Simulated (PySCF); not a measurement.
## Single-point calculation of CH2LrO (charge +4)

CH2LrO, charge +4, multiplicity 2, computed with UKS PBE0, Lr Stuttgart RSC 1997 with ECP60, O def2-SVP, C def2-SVP, H def2-SVP; non-relativistic Hamiltonian with a scalar-relativistic core potential; density fitting (PySCF 2.14.0).

It belongs to a series of runs on one base structure; here: vertical cation, multiplicity 2.

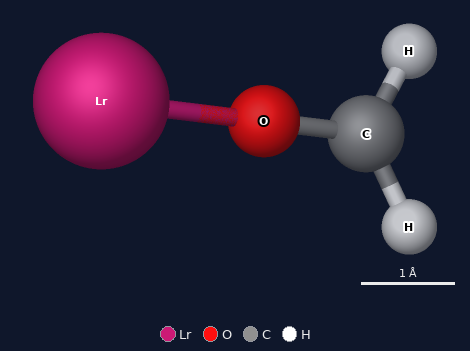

Figure 1. The structure (ball-and-stick view, seen at a tilt). Sticks mark near contacts. Bond lengths as drawn: C–H 1.11 Å, C–Lr 3.30 Å, C–O 1.27 Å and Lr–O 2.03 Å.

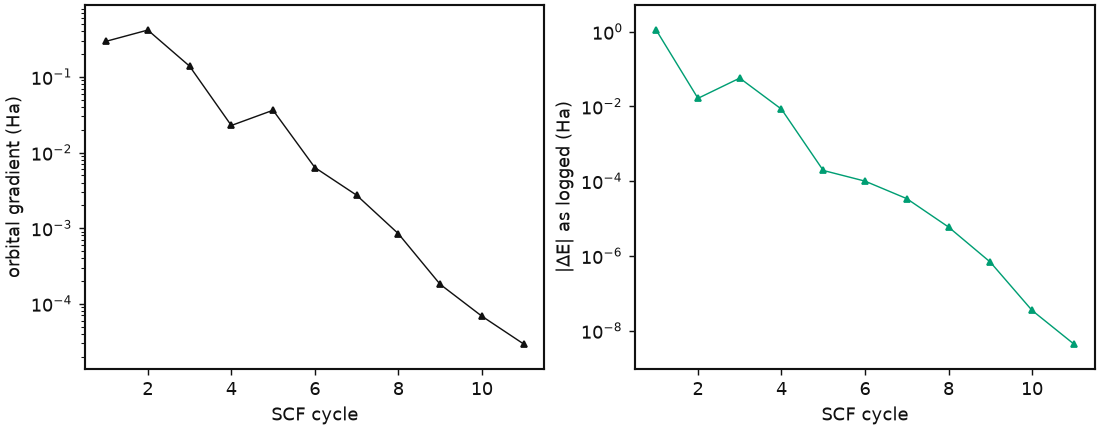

Figure 2. Convergence of the self-consistent field: orbital gradient and size of the energy change against the SCF cycle. The residual falls almost steadily, with no more than small rises.

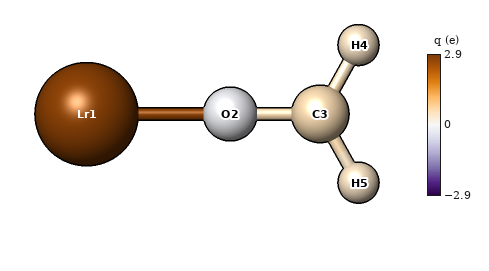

Figure 3. Mulliken charges, as the colour of each atom (ball-and-stick view, seen on its broad side; atoms are numbered from 1 in the order of the input). By element: Lr +2.74, O −0.15, C +0.59 and H +0.41 e.

The input and output of the run follow.

## Input
```python
mol = gto.M(atom='''
Lr     0.00000     0.00000    -0.01858
O      0.00000    -0.00000     2.01134
C      0.00000     0.00000     3.28296
H      0.97331    -0.00000     3.82380
H     -0.97331     0.00000     3.82380''',
    basis={'Lr': 'Stuttgart RSC 1997', 'O': 'def2-SVP', 'C': 'def2-SVP', 'H': 'def2-SVP'},
    ecp={'Lr': 'Stuttgart RSC 1997'},
    charge=4, spin=1)
mf = dft.UKS(mol, xc='PBE0')
mf.grids.atom_grid = (50, 194)  # f atoms: at least (60, 302), unpruned
mf = mf.density_fit()  # Lr AutoAux, O def2-universal-JKFIT, C def2-universal-JKFIT, H def2-universal-JKFIT
mf.conv_tol = 1e-08; mf.max_cycle = 55
mf.kernel(dm0)
```

The script is an equivalent of the set-up of the self-consistent field. The run itself was carried out by a driver, which started from the orbitals of the step before it where there was one and computed the further properties.

Launch command:
```bash
OMP_NUM_THREADS=2 python <driver script>
```

## The program's output
```
init E= -1121.52979218041
  HOMO = -0.945520462808  LUMO = -0.933953245592  gap/eV = 0.31476
cycle= 1 E= -1120.43157970841  delta_E=  1.1  |g|= 0.296  |ddm|= 0.659
  HOMO = -1.38951228716  LUMO = -1.24445304991  gap/eV = 3.94726
cycle= 2 E= -1120.41513964707  delta_E= 0.0164  |g|= 0.417  |ddm|= 0.531
  HOMO = -1.32508592084  LUMO = -1.16988236071  gap/eV = 4.22330
cycle= 3 E= -1120.47216931194  delta_E= -0.057  |g|= 0.139  |ddm|= 0.298
  HOMO = -1.31039138822  LUMO = -1.1510430212  gap/eV = 4.33609
cycle= 4 E= -1120.48057922781  delta_E= -0.00841  |g|= 0.0228  |ddm|= 0.109
  HOMO = -1.30917126115  LUMO = -1.14512510962  gap/eV = 4.46392
cycle= 5 E= -1120.48077232515  delta_E= -0.000193  |g|= 0.0363  |ddm|= 0.0231
  HOMO = -1.30920203245  LUMO = -1.14457266731  gap/eV = 4.47979
cycle= 6 E= -1120.48087236267  delta_E= -0.0001  |g|= 0.00634  |ddm|= 0.0132
  HOMO = -1.3096929561  LUMO = -1.14384192148  gap/eV = 4.51304
cycle= 7 E= -1120.48090639469  delta_E= -3.4e-05  |g|= 0.00273  |ddm|= 0.00911
  HOMO = -1.30973097951  LUMO = -1.14371840523  gap/eV = 4.51743
cycle= 8 E= -1120.48091230632  delta_E= -5.91e-06  |g|= 0.000845  |ddm|= 0.0038
  HOMO = -1.30965388412  LUMO = -1.14366469472  gap/eV = 4.51680
cycle= 9 E= -1120.48091298859  delta_E= -6.82e-07  |g|= 0.000181  |ddm|= 0.00147
  HOMO = -1.30963345077  LUMO = -1.14365354772  gap/eV = 4.51654
cycle= 10 E= -1120.48091302337  delta_E= -3.48e-08  |g|= 6.85e-05  |ddm|= 0.000301
  HOMO = -1.30962878712  LUMO = -1.14365003786  gap/eV = 4.51651
cycle= 11 E= -1120.48091302777  delta_E= -4.4e-09  |g|= 2.94e-05  |ddm|= 0.000113
  HOMO = -1.30963079469  LUMO = -1.14365161561  gap/eV = 4.51652
Extra cycle  E= -1120.48091302758  delta_E= 1.98e-10  |g|= 8.05e-05  |ddm|= 4.11e-05
converged SCF energy = -1120.48091302758  <S^2> = 0.75496746  2S+1 = 2.0049613
```

## Summary

```csv
quantity,value
outcome,converged
total energy,−1120.480913 hartree
⟨S²⟩,0.755
hardware,"2 threads of Arm Neoverse V1, 24 GiB of memory available, shared host"
wall time,5.2 s (CPU time 10 s)
peak memory,1.2 GiB
```
